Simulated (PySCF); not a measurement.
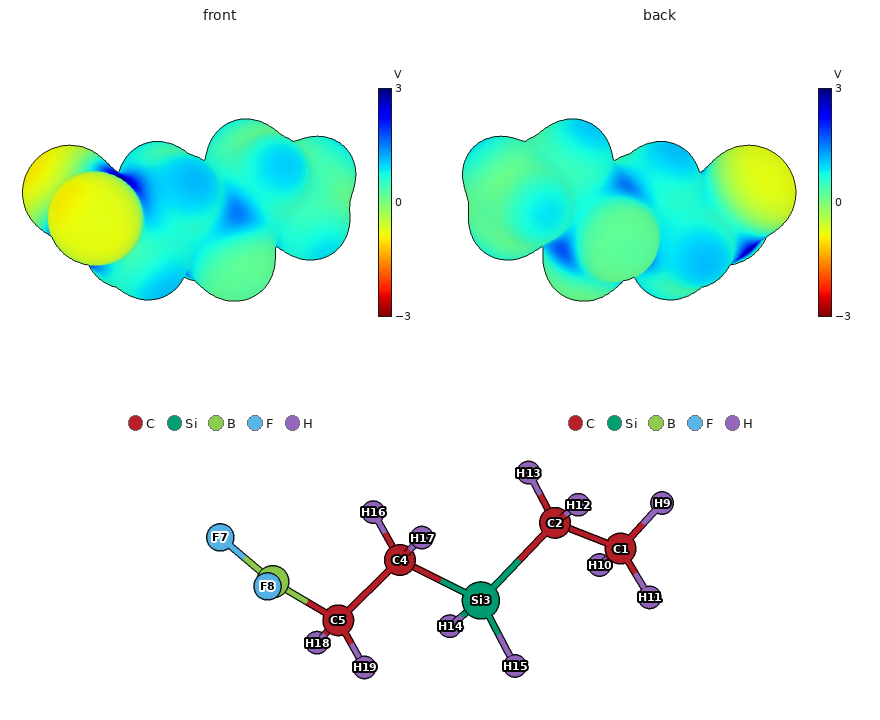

Figure. C₄H₁₁BF₂Si. The electrostatic potential painted on the density surface at 0.004 e/bohr³, seen from the front and from behind; red is negative and blue positive. The bare structure is drawn below in the same view.

Geometry: GFN2-xTB.

All numbers below come from PBE0/pcSseg-1, SCF density, gas phase, non-relativistic (PySCF 2.14.0).

Input

```
{"job": {"kind": "nmr", "xc": "PBE0", "basis": "pcSseg-1"}, "charge": 0, "multiplicity": 1}
C      3.360951     0.170933    -0.016781
C      1.959122     0.707319     0.248766
Si     0.597992    -0.547840    -0.186600
C     -1.099118     0.267535     0.102399
C     -2.266431    -0.702715    -0.179167
B     -3.627412     0.059192     0.046030
F     -4.127779     0.909654    -0.830695
F     -4.334468    -0.020094     1.157631
H      4.117186     0.909873     0.243105
H      3.481099    -0.084154    -1.066828
H      3.546222    -0.725556     0.569715
H      1.882813     0.988804     1.301060
H      1.818592     1.626249    -0.323897
H      0.699169    -0.949207    -1.596776
H      0.719535    -1.743607     0.659679
H     -1.209303     1.143380    -0.538539
H     -1.179847     0.625720     1.129462
H     -2.174625    -1.060089    -1.204910
H     -2.173502    -1.566144     0.478885
```

Run with:

```sh
OMP_NUM_THREADS=1 python probes_run.py task.json out
```

**Which sites attract a positive test charge, and which a negative one?**

A positive charge is drawn to the negative regions and a negative charge to the positive ones. The most negative region (about −0.9 V) lies over F7 and F8, the most positive (about +2.7 V) over B6.

**How polar is the molecule by this calculation?**

Its dipole moment is 1.85 D.

Timing: the PBE0/pcSseg-1 NMR shielding run behind this (19 atoms in its input) needed 71 s on one thread of Arm Neoverse N1, with a peak memory of 0.87 GiB. The host was shared, so the time is rough.
